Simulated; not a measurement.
# ScAl3N4: geometry relaxation (part 1 of 2)

ScAl3N4 (Cm, 8 atoms in the cell), computed with DFT, r2SCAN, plane waves, PAW, no spin polarisation.

The structure was built on a prototype by a generator; it need not be a known phase. The geometry comes from this level: PBE.

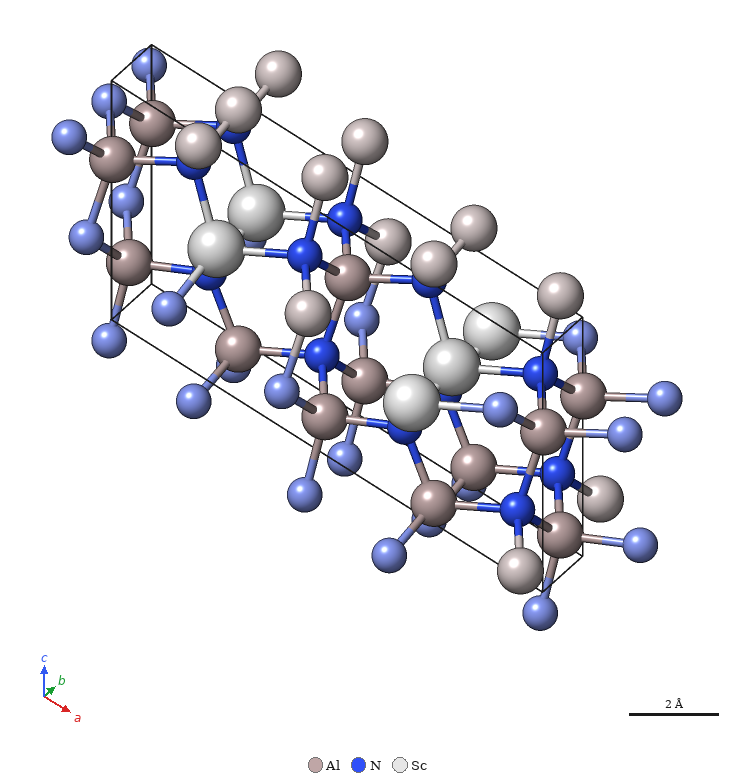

**Figure 1.** The structure as given in the input (ball-and-stick view of the cell 2 times as large as that of the calculation, set on its symmetry axes, seen slightly off an axis; neighbours outside the cell are drawn fainter). An atom can appear more than once, as a periodic image.

Input:
```yaml
crystal:
  lattice:
    - [5.8229976997, -1.6129873439, -0.0974476139]
    - [5.8229976997, 1.6129873439, -0.0974476139]
    - [-2.6370913999, 0.0, 4.973104476]
  atoms:
    - { symbol: Al, position: [-0.0026022768, -0.0026022768, 0.3267145946] }
    - { symbol: Al, position: [0.25204056, 0.25204056, 0.9155468223] }
    - { symbol: "N", position: [0.8092543573, 0.8092543573, 0.12364786] }
    - { symbol: "N", position: [0.0583344452, 0.0583344452, 0.7215747671] }
    - { symbol: Al, position: [0.5050220873, 0.5050220873, 0.8416345298] }
    - { symbol: Sc, position: [0.7564625706, 0.7564625706, 0.4262722579] }
    - { symbol: "N", position: [0.319634401, 0.319634401, 0.6733639016] }
    - { symbol: "N", position: [0.5518538554, 0.5518538554, 0.2212452668] }
kpoints:
  mp_grid: { grid: [8, 8, 6] }
hamiltonian:
  xc: r2scan
scf:
  occupations: { method: fermi_dirac, width: 0.02 }
relax:
  f_tol: 0.005
  cell: {}
```

Hardware: 4 threads of Arm Neoverse V2, 24 GiB of memory available, shared host.

Run as:
```bash
dft run input.yaml --threads 4 --pin off --max-ram 6451MiB --backend cpu --events-out ev --progress --plain --runs-dir out
```

The program's output:
```
Engine: dft, aarch64-unknown-linux-gnu
Pseudopotentials: kind: paw
Pseudopotential: Al, paw, valence charge 3, recommended cutoff 500 eV (meta_gga), Al.paw
Pseudopotential: N, paw, valence charge 5, recommended cutoff 500 eV (meta_gga), N.paw
Pseudopotential: Sc, paw, valence charge 11, recommended cutoff 500 eV (meta_gga), Sc.paw
Functional definition: r2SCAN
  parameter k0 = 0.174
  parameter k1 = 0.065
  parameter a1 = 4.9479
  exchange = r2scan_x(k0 = k0, k1 = k1, a1 = a1)
  correlation = r2scan_c
Crystal: 8 atoms, lattice volume = 92.590 Å³
Basis set: ecut = 500 eV, 2313 PW (Γ), exchange–correlation on 180×180×180 points (64 copies of the dense FFT grid, shifted against one another)
Bands: 28, of which v1, the nominal top of the filled ones, is band 20 counted from 1 (19 counted from 0)
Symmetry: 2 space group operations
Space group: Cm (ITA 8), of the structure as read, at distance tolerance 4.5e-5 Å
k-points: 114 of 384 (time reversal used)
Non-local potential: Al, projectors of the file, l = 0: 2, l = 1: 2, l = 2: 1
Non-local potential: N, projectors of the file, l = 0: 2, l = 1: 2, l = 2: 1
Non-local potential: Sc, projectors of the file, l = 0: 3, l = 1: 2, l = 2: 3, l = 3: 1
PAW form: soft (Blöchl's): semilocal exchange-correlation on the pseudo side does not see the compensation charge
PAW frozen core: Al, regenerated for the run's functional (the file was generated under x = pbe(κ = 0.804, μ = 0.2195149727645171), c = pbe(β = 0.06672455060314922))
PAW frozen core: N, regenerated for the run's functional (the file was generated under x = pbe(κ = 0.804, μ = 0.2195149727645171), c = pbe(β = 0.06672455060314922))
PAW frozen core: Sc, regenerated for the run's functional (the file was generated under x = pbe(κ = 0.804, μ = 0.2195149727645171), c = pbe(β = 0.06672455060314922))
PAW one-centre angular grid: Al, 302 points (default); XC on 160 Gauss nodes
PAW one-centre angular grid: N, 302 points (default); XC on 160 Gauss nodes
PAW one-centre angular grid: Sc, 590 points (default); XC on 160 Gauss nodes
Initial density: superposition of atomic densities (neutral atoms: chi_scale 0, normalization atom), corrected by the library's trained network
Initial wavefunctions: pseudopotential atomic-orbital guess
Functional: x = r2scan, c = r2scan; τ floored in thin density (d = 2e-4 eV/Å³)
SCF iter   1: F=—  HF=-5313.732183 eV  |F-HF|=—  |Δ(HF+E_count)|=         —  Δρ=1.05e-2  dr2=1.42e-1  dr2_τ=5.59e-1  ethr=1.77e-3  ⟨swp⟩=6.7  Hψ=16515  notcnv=0
preconditioner: auto → Resta (q_TF=auto, 2.372 Å⁻¹)  ε∞=4.4  [insulator: Δε(μ)=4.076 eV  Ē_g=11.796 eV  σ=0.020 eV  W_gap=1.00  n_scr=20 (ndim 8)  ℏωp=21.8 eV  f_vac=0.000  D(μ)=0.00/eV (n_scr^D=0)  ε∞_Penn≈4.4]
SCF iter   2: F=—  HF=-5313.960590 eV  |F-HF|=—  |Δ(HF+E_count)|=   2.28e-1  Δρ=5.21e-3  dr2=1.66e-2  dr2_τ=2.33e-3  ethr=3.55e-4  ⟨swp⟩=2.8  Hψ=6997  notcnv=0  defer=306
SCF iter   3: F=—  HF=-5313.959509 eV  |F-HF|=—  |Δ(HF+E_count)|=   1.08e-3  Δρ=2.23e-3  dr2=2.55e-3  dr2_τ=2.68e-4  ethr=4.15e-5  ⟨swp⟩=2.9  Hψ=5094  notcnv=0  defer=192
automatic band count: iteration 3 solves 27 bands in place of 28: the levels show a gap, and the empty bands left out lie too high to hold charge; the band table lists the bands solved (type scf.n_extra_bands for more)
SCF iter   4: F=—  HF=-5313.959459 eV  |F-HF|=—  |Δ(HF+E_count)|=   4.98e-5  Δρ=6.03e-4  dr2=3.62e-4  dr2_τ=8.49e-5  ethr=6.37e-6  ⟨swp⟩=3.0  Hψ=5276  notcnv=0  defer=192
SCF iter   5: F=—  HF=-5313.959402 eV  |F-HF|=—  |Δ(HF+E_count)|=   5.69e-5  Δρ=1.39e-4  dr2=1.41e-5  dr2_τ=1.38e-6  ethr=9.04e-7  ⟨swp⟩=2.0  Hψ=4554  notcnv=0  defer=192
SCF iter   6: F=—  HF=-5313.959420 eV  |F-HF|=—  |Δ(HF+E_count)|=   1.79e-5  Δρ=3.68e-5  dr2=6.66e-7  dr2_τ=7.53e-8  ethr=3.53e-8  ⟨swp⟩=2.1  Hψ=4488  notcnv=0  defer=192
SCF iter   7: F=-5313.959420 eV  HF=-5313.959420 eV  |F-HF|=5.79e-9  |Δ(HF+E_count)|=   1.94e-7  Δρ=8.72e-6  dr2=8.18e-8  dr2_τ=5.22e-9  ethr=2.50e-10  ⟨swp⟩=4.0  Hψ=9883  notcnv=0
SCF 1 converged in 7 iterations: F = -5313.959420 eV  dr2 = 8.18e-8
  greatest PAW one-centre occupation: 0.999 electrons in one spin orbital (limit 2), on the Sc atom at site 5 (counted from 0), in its partial waves of l = 1
relax step   1: F+E_penalty+E_count = -5313.95942016 eV  Δ(F+E_penalty+E_count) = +0.000e0 eV  max|allowed force component| = 1.223e-1 eV/Å  Δτ_max = 0.0000 Å  P = -3.622 GPa  Ω = 92.590 Å³  (7 SCF iters, dr2 threshold 1.00e-7 eV, accepted)
Crystal: 8 atoms, lattice volume = 91.484 Å³
Basis set: ecut = 500 eV, 2289 PW (Γ), exchange–correlation on 180×180×180 points (64 copies of the dense FFT grid, shifted against one another)
Initial density: handed on by an earlier stage of this run
Initial wavefunctions: those handed on with the density
iter 1 solved again at ethr=1.37e-5 eV; its pass at ethr=3.10e-3 eV (dr2=5.47e-3 eV) is discarded
SCF iter   1: F=—  HF=-5313.975826 eV  |F-HF|=—  |Δ(HF+E_count)|=         —  Δρ=2.22e-3  dr2=5.50e-3  dr2_τ=4.58e-3  ethr=1.37e-5  ⟨swp⟩=1.0  Hψ=14027  notcnv=0
automatic band count: iteration 1 solves 24 bands in place of 28: the levels show a gap, and the empty bands left out lie too high to hold charge; the band table lists the bands solved (type scf.n_extra_bands for more)
preconditioner: auto → Resta (q_TF=auto, 2.377 Å⁻¹)  ε∞=5.3  [insulator: Δε(μ)=4.248 eV  Ē_g=10.533 eV  σ=0.020 eV  W_gap=1.00  n_scr=20 (ndim 8)  ℏωp=22.0 eV  f_vac=0.000  D(μ)=0.00/eV (n_scr^D=0)  ε∞_Penn≈5.3]
SCF iter   2: F=—  HF=-5313.977704 eV  |F-HF|=—  |Δ(HF+E_count)|=   1.88e-3  Δρ=6.99e-4  dr2=6.97e-4  dr2_τ=1.07e-4  ethr=1.37e-5  ⟨swp⟩=2.0  Hψ=4953  notcnv=0
SCF iter   3: F=—  HF=-5313.977654 eV  |F-HF|=—  |Δ(HF+E_count)|=   5.00e-5  Δρ=3.10e-4  dr2=1.09e-4  dr2_τ=6.30e-6  ethr=1.74e-6  ⟨swp⟩=2.5  Hψ=4788  notcnv=0
SCF iter   4: F=—  HF=-5313.977651 eV  |F-HF|=—  |Δ(HF+E_count)|=   2.83e-6  Δρ=1.04e-4  dr2=9.79e-6  dr2_τ=1.22e-6  ethr=2.73e-7  ⟨swp⟩=2.5  Hψ=4156  notcnv=0
SCF iter   5: F=—  HF=-5313.977652 eV  |F-HF|=—  |Δ(HF+E_count)|=   9.73e-8  Δρ=3.33e-5  dr2=1.32e-6  dr2_τ=2.12e-7  ethr=2.45e-8  ⟨swp⟩=2.0  Hψ=4460  notcnv=0
SCF iter   6: F=-5313.977651 eV  HF=-5313.977651 eV  |F-HF|=1.20e-8  |Δ(HF+E_count)|=   9.54e-8  Δρ=1.12e-5  dr2=1.18e-7  dr2_τ=1.20e-8  ethr=2.00e-9  ⟨swp⟩=4.0  Hψ=9487  notcnv=0
SCF 2 converged in 6 iterations: F = -5313.977651 eV  dr2 = 1.18e-7
relax step   2: F+E_penalty+E_count = -5313.97765143 eV  Δ(F+E_penalty+E_count) = -1.823e-2 eV  max|allowed force component| = 1.174e-1 eV/Å  Δτ_max = 0.0025 Å  P = -1.460 GPa  Ω = 91.484 Å³  energy of the carried Pulay correction = +3.401e-4 eV  (6 SCF iters, dr2 threshold 8.00e-7 eV, accepted)
Crystal: 8 atoms, lattice volume = 90.734 Å³
Basis set: ecut = 500 eV, 2281 PW (Γ), exchange–correlation on 180×180×180 points (64 copies of the dense FFT grid, shifted against one another)
iter 1 solved again at ethr=8.69e-6 eV; its pass at ethr=3.10e-3 eV (dr2=3.48e-3 eV) is discarded
SCF iter   1: F=—  HF=-5313.981169 eV  |F-HF|=—  |Δ(HF+E_count)|=         —  Δρ=1.75e-3  dr2=3.42e-3  dr2_τ=3.49e-3  ethr=8.69e-6  ⟨swp⟩=1.0  Hψ=14016  notcnv=0
automatic band count: iteration 1 solves 24 bands in place of 28: the levels show a gap, and the empty bands left out lie too high to hold charge; the band table lists the bands solved (type scf.n_extra_bands for more)
preconditioner: auto → Resta (q_TF=auto, 2.380 Å⁻¹)  ε∞=5.4  [insulator: Δε(μ)=4.290 eV  Ē_g=10.572 eV  σ=0.020 eV  W_gap=1.00  n_scr=20 (ndim 8)  ℏωp=22.1 eV  f_vac=0.000  D(μ)=0.00/eV (n_scr^D=0)  ε∞_Penn≈5.4]
SCF iter   2: F=—  HF=-5313.981876 eV  |F-HF|=—  |Δ(HF+E_count)|=   7.06e-4  Δρ=5.27e-4  dr2=2.90e-4  dr2_τ=8.19e-5  ethr=8.55e-6  ⟨swp⟩=2.0  Hψ=4820  notcnv=0
SCF iter   3: F=—  HF=-5313.981874 eV  |F-HF|=—  |Δ(HF+E_count)|=   1.69e-6  Δρ=2.54e-4  dr2=6.68e-5  dr2_τ=3.17e-6  ethr=7.24e-7  ⟨swp⟩=2.0  Hψ=4902  notcnv=0
SCF iter   4: F=—  HF=-5313.981871 eV  |F-HF|=—  |Δ(HF+E_count)|=   3.20e-6  Δρ=7.13e-5  dr2=4.58e-6  dr2_τ=7.11e-7  ethr=1.67e-7  ⟨swp⟩=2.7  Hψ=4620  notcnv=0
SCF iter   5: F=-5313.981871 eV  HF=-5313.981871 eV  |F-HF|=2.68e-7  |Δ(HF+E_count)|=   2.59e-8  Δρ=2.39e-5  dr2=6.33e-7  dr2_τ=9.98e-8  ethr=2.00e-9  ⟨swp⟩=4.4  Hψ=9643  notcnv=0
SCF 3 converged in 5 iterations: F = -5313.981871 eV  dr2 = 6.33e-7
relax step   3: F+E_penalty+E_count = -5313.98187074 eV  Δ(F+E_penalty+E_count) = -4.219e-3 eV  max|allowed force component| = 1.115e-2 eV/Å  Δτ_max = 0.0053 Å  P = +0.053 GPa  Ω = 90.734 Å³  energy of the carried Pulay correction = +5.732e-4 eV  (5 SCF iters, dr2 threshold 8.00e-7 eV, accepted)
Crystal: 8 atoms, lattice volume = 90.755 Å³
iter 1 solved again at ethr=3.84e-8 eV; its pass at ethr=3.10e-3 eV (dr2=1.54e-5 eV) is discarded
SCF iter   1: F=—  HF=-5313.981851 eV  |F-HF|=—  |Δ(HF+E_count)|=         —  Δρ=1.36e-4  dr2=1.53e-5  dr2_τ=1.10e-4  ethr=3.84e-8  ⟨swp⟩=2.6  Hψ=14585  notcnv=0
automatic band count: iteration 1 solves 24 bands in place of 28: the levels show a gap, and the empty bands left out lie too high to hold charge; the band table lists the bands solved (type scf.n_extra_bands for more)
preconditioner: auto → Resta (q_TF=auto, 2.380 Å⁻¹)  ε∞=5.4  [insulator: Δε(μ)=4.269 eV  Ē_g=10.554 eV  σ=0.020 eV  W_gap=1.00  n_scr=20 (ndim 8)  ℏωp=22.0 eV  f_vac=0.000  D(μ)=0.00/eV (n_scr^D=0)  ε∞_Penn≈5.4]
SCF iter   2: F=—  HF=-5313.981874 eV  |F-HF|=—  |Δ(HF+E_count)|=   2.28e-5  Δρ=6.58e-5  dr2=3.11e-6  dr2_τ=3.16e-7  ethr=3.83e-8  ⟨swp⟩=2.0  Hψ=4818  notcnv=0
SCF iter   3: F=—  HF=-5313.981888 eV  |F-HF|=—  |Δ(HF+E_count)|=   1.45e-5  Δρ=2.15e-5  dr2=4.24e-7  dr2_τ=4.44e-8  ethr=7.78e-9  ⟨swp⟩=2.0  Hψ=4885  notcnv=0
SCF iter   4: F=—  HF=-5313.981888 eV  |F-HF|=—  |Δ(HF+E_count)|=   1.14e-8  Δρ=5.40e-6  dr2=2.81e-8  dr2_τ=4.36e-9  ethr=1.06e-9  ⟨swp⟩=2.1  Hψ=4212  notcnv=0
SCF iter   5: F=-5313.981888 eV  HF=-5313.981888 eV  |F-HF|=1.54e-9  |Δ(HF+E_count)|=   2.92e-9  Δρ=2.37e-6  dr2=5.28e-9  dr2_τ=6.75e-10  ethr=2.78e-11  ⟨swp⟩=4.0  Hψ=9434  notcnv=0
SCF 4 converged in 5 iterations: F = -5313.981888 eV  dr2 = 5.28e-9
relax step   4: F+E_penalty+E_count = -5313.98188808 eV  Δ(F+E_penalty+E_count) = -1.734e-5 eV  max|allowed force component| = 5.110e-3 eV/Å  Δτ_max = 0.0011 Å  P = +0.008 GPa  Ω = 90.755 Å³  energy of the carried Pulay correction = +5.666e-4 eV  (5 SCF iters, dr2 threshold 1.11e-8 eV, accepted)
Crystal: 8 atoms, lattice volume = 90.754 Å³
iter 1 solved again at ethr=2.87e-8 eV; its pass at ethr=3.10e-3 eV (dr2=1.15e-5 eV) is discarded
```

Cost: the r2SCAN relaxation behind this (8 atoms in its input) took 57 s of wall time on 4 threads of Arm Neoverse V2. The machine was shared, and the program was a development build.
